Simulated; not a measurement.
# Relaxation around Ti on the B site in BN

Ti on the B site in BN, a crystal with space group P6₃mc: charge state +1, in a supercell of 128 atoms. The atoms were relaxed with r²SCAN.

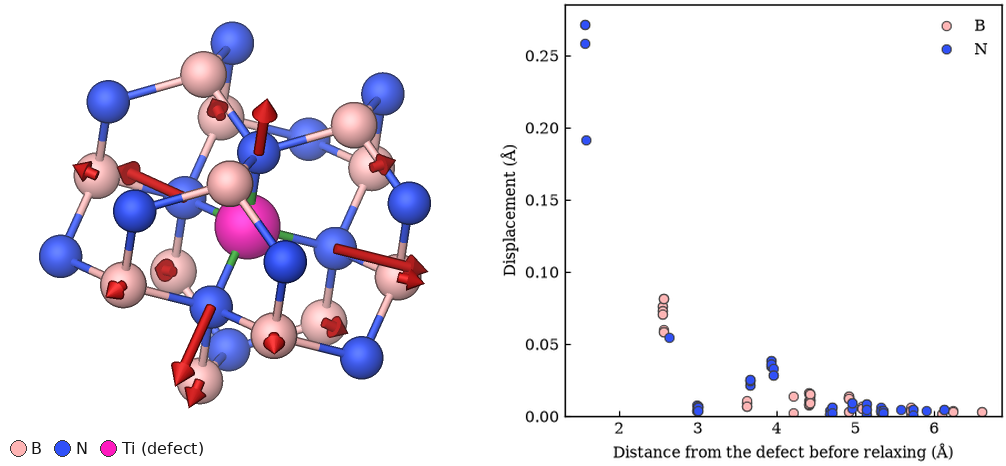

Left: the surroundings of the defect before relaxing, with arrows 6 times as long as the displacements. Right: how far each other atom moves.

The nearest neighbours of the Ti atom are four N. Their distance from it grows from 1.56 to 1.81 Å on average. The largest displacement of another atom is 0.27 Å; beyond 4.9 Å, half the shortest distance between a defect and its periodic image, no atom moves by more than 0.02 Å.

Run time: 4 min on 4 threads of Arm Neoverse V1, shared host (relaxation of atoms, r2SCAN, TiB63N64, 128 atoms, charge +1, k-mesh 1×1×1, cutoff 500 eV).
